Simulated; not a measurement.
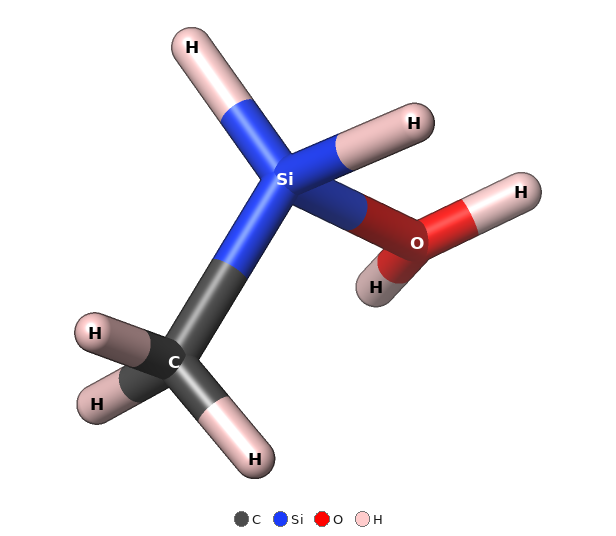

Charge +1, singlet. The geometry was computed by an optimisation with PBE0-D4/def2-TZVP. No frequency run is at hand to confirm it as a minimum. Properties computed with RKS PBE0-D4/def2-TZVPP.

### What is the LUMO energy (Kohn–Sham orbital)?

−5.93 eV.

### What is the HOMO energy (Kohn–Sham orbital)?

−14.65 eV.

### Give the dispersion correction at this level.

−9.5 kJ/mol.

Timing: the PBE0-D4/def2-TZVPP run behind this (10 atoms in its input) took 2.5 s on 2 threads of Arm Neoverse V2. The host was shared, so the time is rough. The program was a development build.
